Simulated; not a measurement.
**Tl2F: what a guessed cell relaxes into**

The task: take a trial cell of Tl2F to zero force and stress.

Method: DFT PBE, scalar-relativistic, plane waves, PAW.

2 further runs of the same task are left out: 1 that didn't finish, 1 set aside as unsound or not needed.

**1. The structure to begin with**

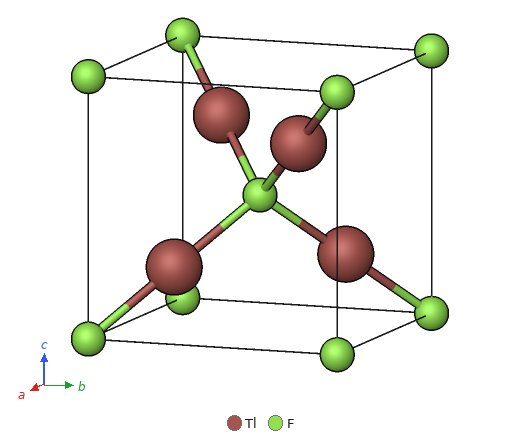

The starting structure, seen slightly off an axis (thallium brown, fluorine green). Atoms on the faces are drawn again on the opposite ones.

As a file:

```
Tl F
1.0
     5.55291    0.00000    0.00000
     0.00000    5.55291    0.00000
     0.00000    0.00000    5.55291
Tl F
4 2
Cartesian
  4.1647 4.1647 4.1647
  1.3882 1.3882 4.1647
  1.3882 4.1647 1.3882
  4.1647 1.3882 1.3882
  0.0000 0.0000 0.0000
  2.7765 2.7765 2.7765
```

Recipe of the guess: random cell by space group and Wyckoff sites (Pn-3m, No. 224). The dimensions are guesses.

**2. The guess as it stands, on a coarse mesh**

input.yaml

```yaml
crystal:
  lattice:
    - [5.55291031, 0.0, 0.0]
    - [0.0, 5.55291031, 0.0]
    - [0.0, 0.0, 5.55291031]
  atoms:
    - { symbol: Tl, position: [0.75, 0.75, 0.75] }
    - { symbol: Tl, position: [0.25, 0.25, 0.75] }
    - { symbol: Tl, position: [0.25, 0.75, 0.25] }
    - { symbol: Tl, position: [0.75, 0.25, 0.25] }
    - { symbol: F, position: [0.0, 0.0, 0.0] }
    - { symbol: F, position: [0.5, 0.5, 0.5] }
basis:
  ecutwfc: 420
kpoints:
  mp_grid: { grid: [4, 4, 4] }
hamiltonian:
  xc: pbe
scf:
  occupations: { method: gaussian, width: 0.1 }
  lower_state_search: "off"
output:
  forces: true
  stress: true
  eigenvalues: true
```

Run with:

```console
> dft run input.yaml --threads 1 --pin off --max-ram 2560MiB --backend cpu --events-out ev --progress --plain --runs-dir out
```

The log of the run, cut to the lines that bear on the results:

```text
Warning: RAYON_NUM_THREADS=1 ignored (pool sized by the plan → 1); use --threads N
[...]
Pseudopotentials: kind: paw
Pseudopotential: Tl, paw, valence charge 13, recommended cutoff 420 eV (normal), Tl.paw
Pseudopotential: F, paw, valence charge 7, recommended cutoff 420 eV (normal), F.paw
Functional definition: PBE
[...]
Crystal: 6 atoms, lattice volume = 171.223 Å³
Basis set: ecut = 420 eV, 3407 PW (Γ), exchange–correlation on 80×80×80 points (8 copies of the dense FFT grid, shifted against one another)
Bands: 40, of which v1, the nominal top of the filled ones, is band 33 counted from 1 (32 counted from 0)
Symmetry: 48 space group operations
Space group: Pn-3m (ITA 224), of the structure as read, at distance tolerance 5.6e-5 Å
[...]
SCF converged after 7 iterations
Free energy (F): -47392.577424 eV
[...]
E sigma→0 (E₀):  -47392.561825 eV
Entropy (-TS):   -0.031198 eV (-5.200 meV/atom)
Fermi energy:    6.744501 eV
[...]
--- Forces (eV/Å), atoms counted from 1 ---
  atom   1  Tl     0.00000000    -0.00000000    -0.00000000
  atom   2  Tl     0.00000000    -0.00000000    -0.00000000
  atom   3  Tl     0.00000000    -0.00000000     0.00000000
  atom   4  Tl     0.00000000    -0.00000000    -0.00000000
  atom   5  F      0.00000000    -0.00000000     0.00000000
  atom   6  F      0.00000000     0.00000000    -0.00000000
[...]
--- Stress (GPa, compression-positive) ---
        5.169551       0.000000       0.000000
        0.000000       5.169551       0.000000
        0.000000       0.000000       5.169551
  P = ⅓ Tr σ = 5.1696 GPa (51.696 kbar)
--- Band table (eV; the first three rows and the last of 10) ---
[...]
```

Wall time 7.5 s (1 thread of Arm Neoverse N1, shared host); peak memory 0.4 GiB.

Read-out: pressure 5.2 GPa, largest force 0.00 eV/Å, gap on this mesh none (metal). A cheap, loose relaxation comes first.

(Part 1 of 3 ends here.)
